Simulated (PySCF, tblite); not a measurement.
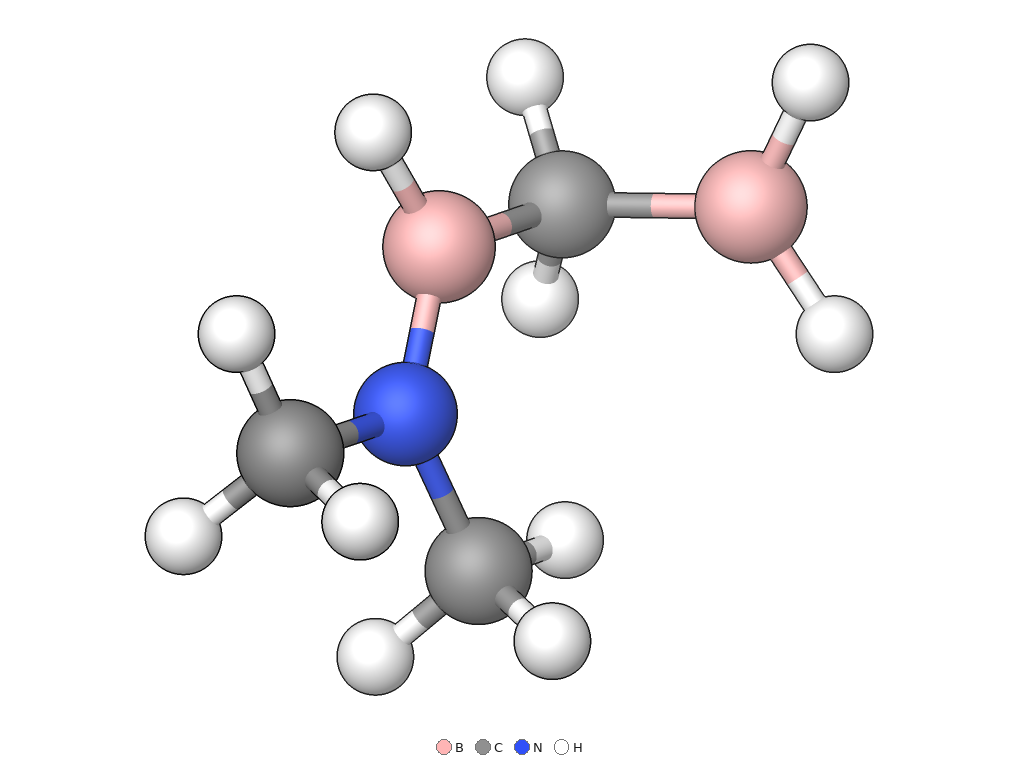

A ball-and-stick model of a molecule.

The geometry was computed by an optimisation with GFN2-xTB. A GFN2-xTB frequency run at this geometry shows a minimum.

Count the atoms of each element.

Answer. C₃H₁₁B₂N, 17 atoms: 3 carbon, 11 hydrogen, 2 boron and 1 nitrogen.

Give a SMILES string for it.

Answer. BCBN(C)C

More results for the same structure follow; atom numbers are the same in all pictures, views and colours differ.

## Symmetry

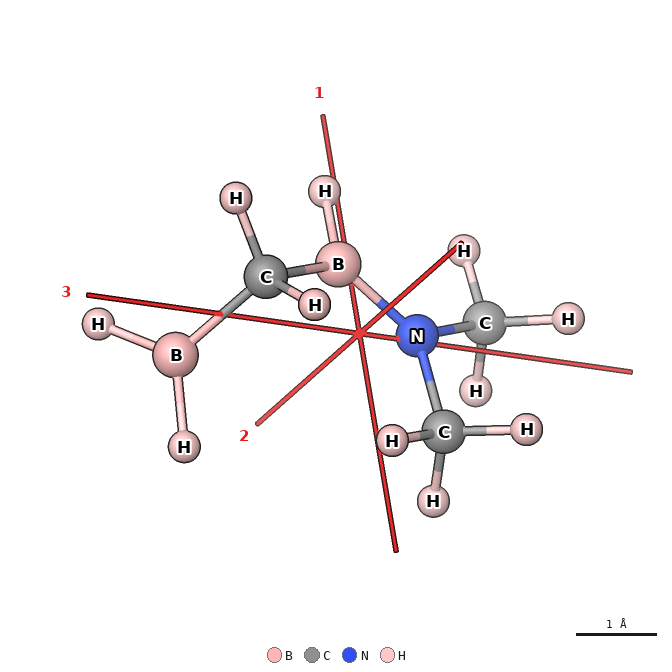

The three principal axes of inertia are drawn and numbered. Distant atoms are faded towards the background colour. A GFN2-xTB frequency run at this geometry shows a minimum. Masses are those of the most abundant isotopes; constants are for the rigid equilibrium geometry.

Which line is the a axis (least moment of inertia), which b and which c?

Answer. a is line 3, b is line 1, c is line 2; the moments are 78.0, 239, 274 u Å².

What kind of rotor is it, and what are its rotational constants in cm⁻¹?

Answer. An asymmetric top (C1): A = 0.216, B = 0.0707, C = 0.0616 cm⁻¹. Ray's parameter κ is −0.88, close to the prolate limit.

## Electronic properties

A GFN2-xTB frequency run at this geometry shows a minimum. Method: ωB97X-D/def2-SVPD, gas phase (PySCF 2.14.0). Excitations: vertical, linear response.

Estimate the mean static polarisability.

Answer. 74.4 bohr³.

Estimate the brightest of the 8 lowest singlets.

Answer. 7.22 eV.

Give the dipole moment at this level.

Answer. 2.06 D.

What is the HOMO energy (Kohn–Sham orbital)?

Answer. −9.22 eV.

## NMR shielding

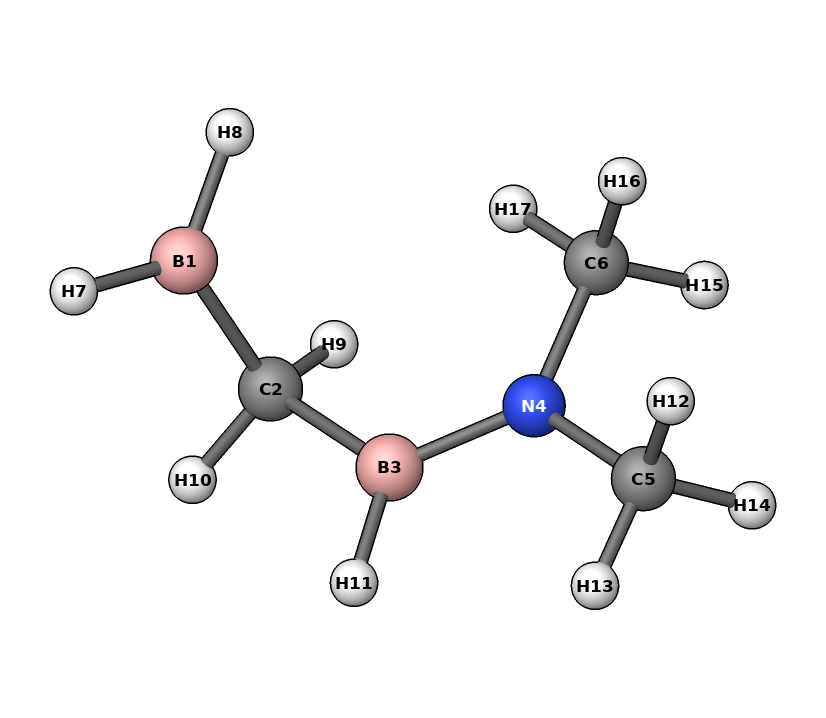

The questions are on isotropic NMR shieldings of the H atoms. A GFN2-xTB frequency run at this geometry shows a minimum. Level of theory: GIAO PBE0/pcSseg-1 NMR shielding, non-relativistic, gas phase (PySCF 2.14.0).

Give the isotropic NMR shieldings of the H atoms atom by atom.

| atom | σ (ppm) |
| --- | --- |
| H7 | 24.05 |
| H8 | 23.95 |
| H9 | 29.35 |
| H10 | 29.07 |
| H11 | 26.87 |
| H12 | 28.85 |
| H13 | 28.27 |
| H14 | 28.85 |
| H15 | 29.04 |
| H16 | 29.10 |
| H17 | 27.68 |

## Quadrupole coupling

A GFN2-xTB frequency run at this geometry shows a minimum. Electric field gradients from the ground-state density, PBE0/pcSseg-1 (PySCF 2.14.0), non-relativistic apart from any core potentials.

Give the largest field-gradient component, the quadrupole coupling constant and the asymmetry for 11B at B1 (Q = 40.59 mb), 11B at B3 (Q = 40.59 mb), 14N at N4 (Q = 20.44 mb), 2H at H7 (Q = 2.86 mb), 2H at H8 (Q = 2.86 mb).

```tsv
atom	V_zz (a.u.)	e²qQ/h (MHz)	η
B1	0.615	5.87	0.02
B3	0.377	3.59	0.15
N4	−0.646	−3.10	0.83
H7	0.240	0.161	0.12
H8	0.239	0.161	0.12
```

The geometry is semi-empirical. Around B such bond lengths and angles can be off by a tenth of an ångström or more and by several degrees, and values that hang on the shape move with them.

Wall time of the runs with 17 atoms in the input: PBE0/pcSseg-1 NMR shielding in PySCF, 29 s; TDDFT wB97X-D/def2-SVPD in PySCF, 57 s. They ran on one thread of Arm Neoverse N1. The times give a sense of scale, and aren't a controlled comparison. The hosts were shared with other jobs, which can slow a run.
